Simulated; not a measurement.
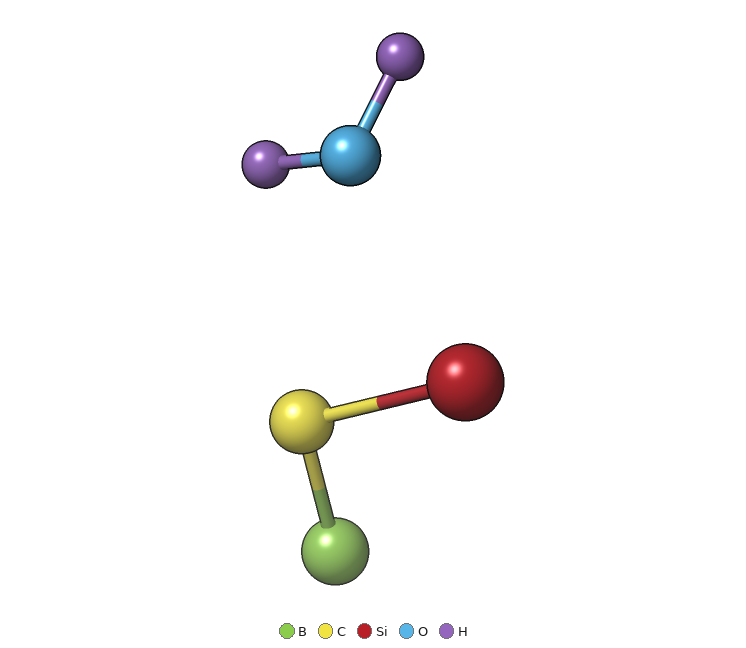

Charge 0, doublet. The geometry was computed by an optimisation with PBE0-D4/def2-TZVP. No frequency run is at hand to confirm it as a minimum. Method: UKS PBE0-D4/def2-TZVPP.

Predict the main results.

The species is CH₂BOSi.
- HOMO energy (Kohn–Sham orbital): −6.68 eV
- ⟨S²⟩ of the determinant: 0.765

Timing: the PBE0-D4/def2-TZVPP run behind this (6 atoms in its input) took 9 s of wall time on 2 threads of Intel Xeon at 2.5 GHz. The host was shared with other jobs. The program was a development build.
